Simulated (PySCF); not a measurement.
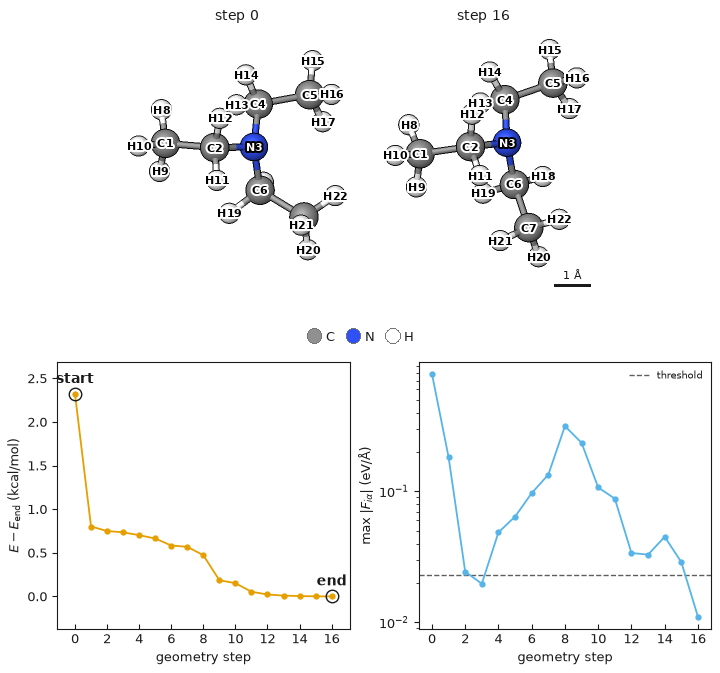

First and last geometry of a relaxation of C6H15N, with the history of the run. The picture is a ball-and-stick view, seen at a tilt.

The start comes from GFN2-xTB.

Theory: PySCF, PBE0-D3(BJ)/def2-SVP geometry optimisation, gas phase. 

Did the run converge, and what did it change?

Answer. It converged. Over 16 geometry steps the energy falls by 2.32 kcal/mol. Largest force component: 0.79 eV/Å at the start, 0.011 eV/Å at the end. The forces were under the threshold at step 3, but the run went on from there. The largest move after the best rigid fit is that of H21, 1.41 Å. Largest moves by element: H 1.41 Å, C 0.71 Å, N 0.25 Å. Some distances before and after: C6–H19 1.096 → 1.115 Å, C1–H10 1.087 → 1.101 Å, C4–H13 1.105 → 1.114 Å, C1–C2 1.535 → 1.528 Å. Among the angles between lasting bonds that change: N3–C6–C7 110.9° → 113.8°, N3–C6–H18 110.2° → 107.4°, C6–C7–H21 110.1° → 112.5°. Groups turn about N3–C6 by about 50°.

The PBE0-D3(BJ)/def2-SVP geometry optimisation behind this (22 atoms in its input) took 3.3 min of wall time on one thread (processor not recorded).
